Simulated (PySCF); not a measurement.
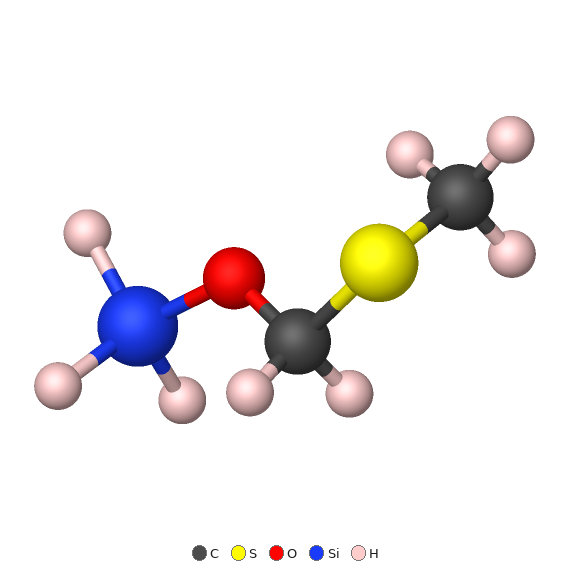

Figure drawn from computed geometries.

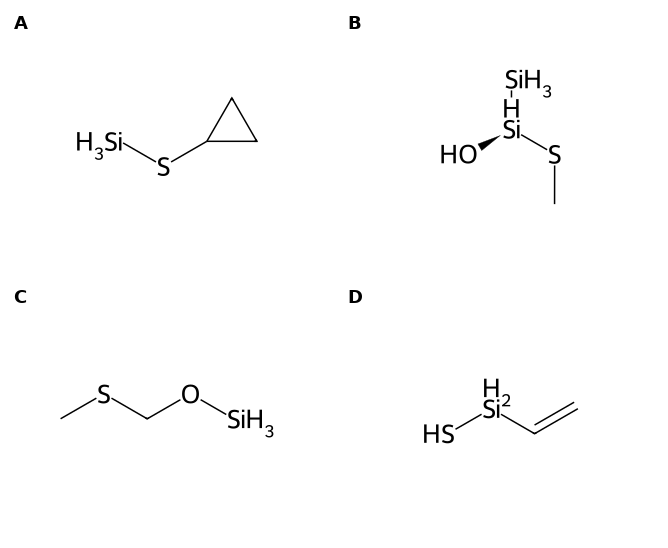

**The first picture shows one of the molecules drawn in the second. Which?**

C, `CSCO[SiH3]`.

Timing: 4 timed runs behind this (inputs of 10 to 13 atoms) took 25 to 50 s of wall time each, on one thread of Arm Neoverse V1. The hosts were shared with other jobs, which can slow a run.
